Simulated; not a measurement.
# HF/3-21G run of C4H6 (methylenecyclopropane)

Aim: the electronic atomisation energy of C4H6 (methylenecyclopropane) at HF/3-21G, from 3 runs. 

Program for the calculation: unnamed code.

37 further runs of the same task are left out: 37 set aside as unsound or not needed.

## 1. The system as given

C4H6 has 10 atoms, charge 0, and is taken as a singlet. SMILES: `C=C1CC1`. The coordinates come from a PBE0-D4/def2-TZVP relaxation.

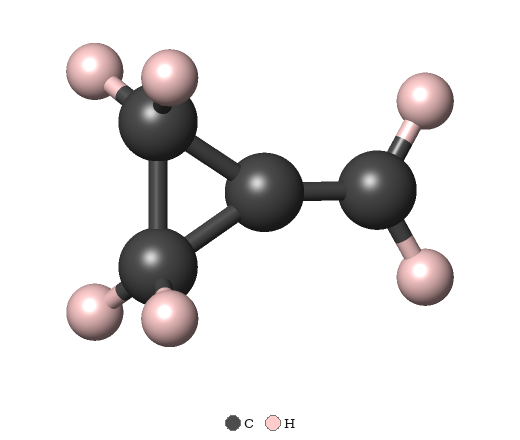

The structure, seen from a chosen angle (carbon dark grey, hydrogen pink).

## 2. A single-point energy at HF/3-21G

molecule.yaml

```yaml
crystal:
  periodic: [false, false, false]
  atoms:
    - symbol: C
      position_ang: [-1.246550, 0.749310, -0.827290]
    - symbol: C
      position_ang: [-0.267200, 0.160900, -0.177320]
    - symbol: C
      position_ang: [0.559730, -1.024530, 0.014480]
    - symbol: C
      position_ang: [0.756050, 0.233700, 0.858730]
    - symbol: H
      position_ang: [-1.784520, 0.237140, -1.617880]
    - symbol: H
      position_ang: [-1.546990, 1.765000, -0.593050]
    - symbol: H
      position_ang: [0.122140, -1.892780, 0.496620]
    - symbol: H
      position_ang: [1.316520, -1.257730, -0.727620]
    - symbol: H
      position_ang: [1.642590, 0.831980, 0.674530]
    - symbol: H
      position_ang: [0.448240, 0.197000, 1.898790]
basis:
  gaussian:
    orbitals: 3-21G.json
output:
  orbitals: {seedname: orbitals}
accuracy: high
hamiltonian:
  xc: hf
```

The basis set 3-21G is read from a file made from the Basis Set Exchange's data (not shown).

Launch:

```sh
$ dft run molecule.yaml --threads 1 --pin off --max-ram 3480MiB --events-out events.jsonl --progress --plain --runs-dir runs
```

The log of the run:

```text
Warning: RAYON_NUM_THREADS=1 ignored (pool sized by the plan → 1); use --threads N
Functional definition: HF
  name "HF"
  exchange = exact_x
  correlation = 0
1174 factors; integrals over basis functions are off by at most 2.7e-9 eV
mean field evaluation 1: about -4189.6366 eV, gradient 2.2e1 eV
mean field evaluation 2: about -4189.6252 eV, gradient 2.1e1 eV
mean field evaluation 4: about -4191.0227 eV, gradient 1.8e0 eV
mean field evaluation 8: about -4191.0322 eV, gradient 1.6e-2 eV
mean field -4191.03215699 eV, -154.0175909858 hartree, gradient 4.0e-8 eV, S^2 0.000000; 0 other end points of the search recorded, 0 dependent functions left out
reference -4191.03215699 eV, -154.0175909858 hartree; 15, 15 occupied and 33, 33 virtual orbitals, 1174 factors
Total energy: -4191.03215699 eV, -154.0175909858 hartree
```

Wall time 0.54 s (1 thread of Arm Neoverse V1, shared host); peak memory 0.098 GiB.

## 3. The C atom

job.yaml

```yaml
crystal:
  periodic: [false, false, false]
  atoms:
    - {symbol: C, position_ang: [0.000000, 0.000000, 0.000000]}
basis:
  gaussian:
    orbitals: 3-21G.json
magnetization:
  spin_polarized: true
  initial_magnetization: 2
hamiltonian:
  xc: hf
accuracy: high
```

The basis set 3-21G is read from a file made from the Basis Set Exchange's data (not shown).

Run the same way, it converges to -37.48107 Eh (log not shown).

## 4. The H atom at the same level

input.yaml

```yaml
crystal:
  periodic: [false, false, false]
  atoms:
    - {symbol: H, position_ang: [0.000000, 0.000000, 0.000000]}
basis:
  gaussian:
    orbitals: 3-21G.json
magnetization:
  spin_polarized: true
  initial_magnetization: 1
hamiltonian:
  xc: hf
accuracy: high
```

The basis set 3-21G is read from a file made from the Basis Set Exchange's data (not shown).

Run the same way, it converges to -0.49620 Eh (log not shown).

## 5. Summary of results

At HF/3-21G:

| quantity | value |
| --- | --- |
| molecule: total energy | -154.01759 Eh |
| molecule: HOMO energy | -9.87 eV |
| molecule: LUMO energy | 4.74 eV |
| molecule: HOMO–LUMO gap | 14.60 eV |
| C atom: total energy | -37.48107 Eh |
| C atom: ⟨S²⟩ | 2.001 |
| H atom: total energy | -0.49620 Eh |
| H atom: ⟨S²⟩ | 0.750 |
| electronic atomisation energy | 30.371 eV |

Taking the molecule apart into free atoms costs 30.37 eV (700 kcal/mol), before zero-point energy and without spin-orbit coupling. Hartree–Fock lacks the correlation of the bonding pairs, which as a rule makes this value much too low; in minimal bases other errors can mask that. The basis has no polarisation functions, which makes bonds too weak.
